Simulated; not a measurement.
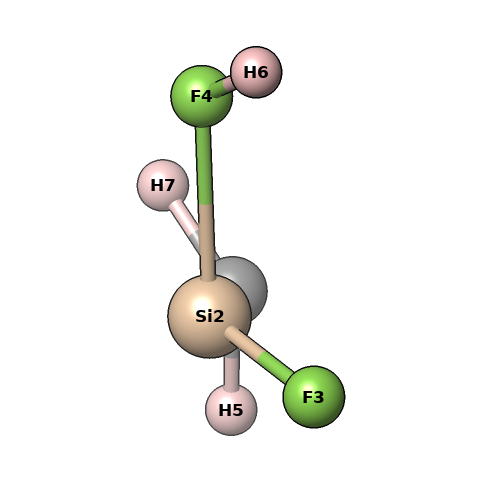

C1 lies behind Si2. The molecule seen nearly along the Si2–C1 bond, Si2 in front. Depth is shown by fading: the farther an atom, the more it takes the colour of the background. State: charge +1, singlet. The geometry was computed by an optimisation with PBE-D4/def2-SVP. No frequency run is at hand to confirm it as a minimum.

What is the torsion angle F4–Si2–C1–H5? The sign is positive where the front bond must turn clockwise to cover the back bond.

Answer. −177°, antiperiplanar (anti).

The calculation behind this (7 atoms in its input) took 20 s of wall time on 2 threads of Intel Xeon Platinum 8259CL. The host was shared with other jobs. The program was a development build.
